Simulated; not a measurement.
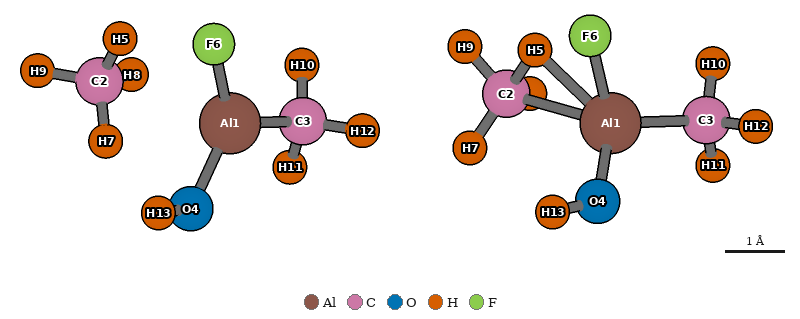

Two geometries of C$_{2}$H$_{8}$AlFO (started from a transition state, displaced along its imaginary mode), drawn at one scale. One is the start of a relaxation, the other its converged end. The picture is a ball-and-stick view, seen from a free direction.

Method: RKS PBE0-D4/def2-TZVP. (force threshold 0.005 eV/Å; at most 200 steps)

### Which of the two is the end point?

The left one is the relaxed one. H9 moves most after the best rigid fit: 0.76 Å. By element the largest moves are H 0.76 Å, F 0.74 Å, Al 0.58 Å, C 0.33 Å, O 0.17 Å. Near-neighbour distances that change, for instance: Al1–C2 2.162 → 2.964 Å, Al1–H5 1.810 → 2.609 Å, C2–H5 1.292 → 1.094 Å, Al1–F6 1.726 → 1.658 Å. Bonds break, among them: Al1–C2 (2.16 → 2.96 Å), Al1–H5 (1.81 → 2.61 Å). Bond angles that change, for instance: H5–C2–H9 77.8° → 107.7°, H5–C2–H7 128.0° → 111.8°, H5–C2–H8 121.7° → 109.9°. The energy falls by 1.548 eV in 14 geometry steps. Largest force component: 1.8 eV/Å at the start, 0.0038 eV/Å at the end.

The PBE0-D4/def2-TZVP run behind this (13 atoms in its input) took 55 s of wall time on 8 threads of Intel Xeon at 2.5 GHz. Launch command: `dft run in.yaml --threads 8 --pin off --events-out ev --progress --plain --max-ram 19148MiB`. The host was shared, so the time is rough. The program was a development build.
